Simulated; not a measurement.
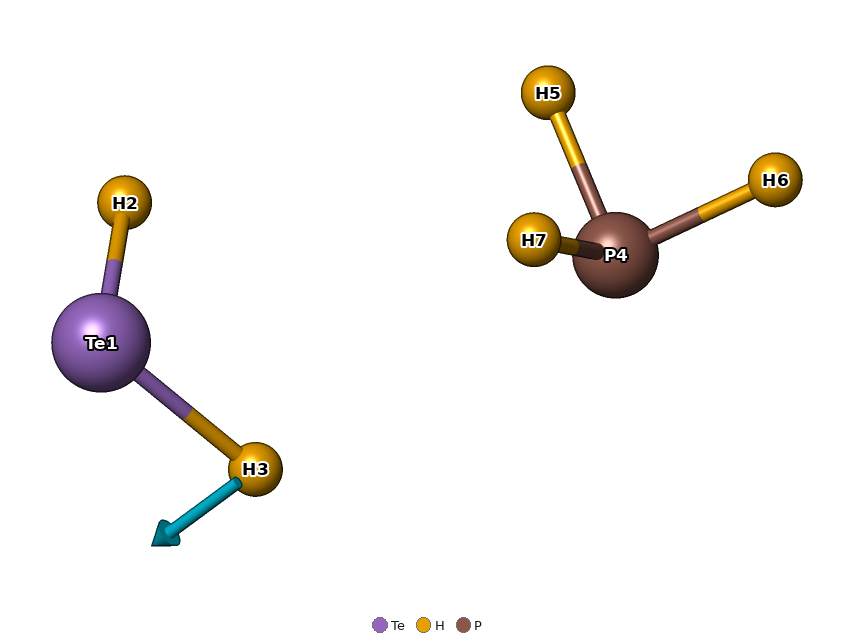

The arrows show one normal mode. Harmonic vibrations computed with RKS PBE0-D4/def2-TZVP, core potentials on Te at a stationary point of the same level.

Q: Estimate its harmonic wavenumber.

A: 74 cm⁻¹; it is mode 4 of 15 counted from the lowest.

The PBE0-D4/def2-TZVP vibrational analysis behind this (7 atoms in its input) took 70 s (wall time) on 2 threads (processor not recorded). The program was a development build.
